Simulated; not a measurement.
Single-point calculation, with input and output: Ge

- system: Ge (1 atom in the cell)
- method: DFT, PBE, plane waves, PAW, Ueff = 30 eV on Ge f

The structure was made by a generator, so it may or may not be a known phase.

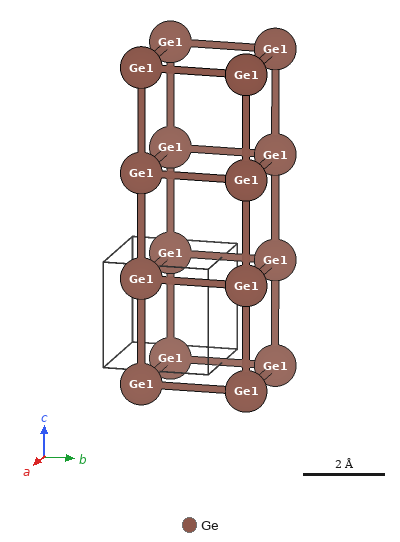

**Figure 1.** The structure as given in the input (ball-and-stick view of the cell of the calculation, repeated 2 × 2 × 3, seen slightly off an axis; atoms are numbered from 1 in the order of the input). Near neighbours in the crystal (not all of them lie inside the picture): Ge has 6 Ge at 2.71 Å.

Outcome

| quantity | value |
| --- | --- |
| outcome | refused by the program |
| space group (tolerance 0.01 Å) | Pm-3m (221) |
| hardware | 1 thread of Arm Neoverse V1, 24 GiB of memory available, shared host |

What went wrong

The input was spoiled on purpose: a U on a shell that isn't there (`hamiltonian.hubbard`). The program refused the input: “inconsistent input (hamiltonian.hubbard.sites[].l, hamiltonian.hubbard.sites[].shell): the file of Ge doesn't list 4f, and it can't be added: PBE doesn't bind the shell 4f of the free atom, whose level lies at +1.07 eV …”

Input file
```yaml
crystal:
  lattice:
    - [1.9141967613, -1.9170678854, 0.0975758937]
    - [1.9141967613, 1.9170678854, 0.0975758937]
    - [-0.1399772386, 0.0, 2.7071264939]
  atoms:
    - { symbol: Ge, position: [0.5, 0.5, 0.0] }
basis:
  ecutwfc: 420
kpoints:
  mp_grid: { grid: [20, 20, 20] }
hamiltonian:
  xc: pbe
  hubbard: { sites: [{ species: Ge, l: f, u_eff: 30.0 }] }
scf:
  occupations: { method: gaussian, width: 0.1 }
  max_iter: 75
output:
  forces: true
  eigenvalues: true
  stress: true
```

Launch command:
```bash
dft run input.yaml --threads 1 --pin off --max-ram 2560MiB --backend cpu --events-out ev --progress --plain --runs-dir out
```

The program's output
```
Error: inconsistent input (hamiltonian.hubbard.sites[].l, hamiltonian.hubbard.sites[].shell): the file of Ge doesn't list 4f, and it can't be added: PBE doesn't bind the shell 4f of the free atom, whose level lies at +1.07 eV. Type an atom or ion with it (hamiltonian.pseudopotentials.projection_atoms), take another file or name another shell
```

Run time: the run behind this lasted 0.09 s of wall time on one thread of Arm Neoverse V1. The machine was shared with other jobs. The program was a development build.
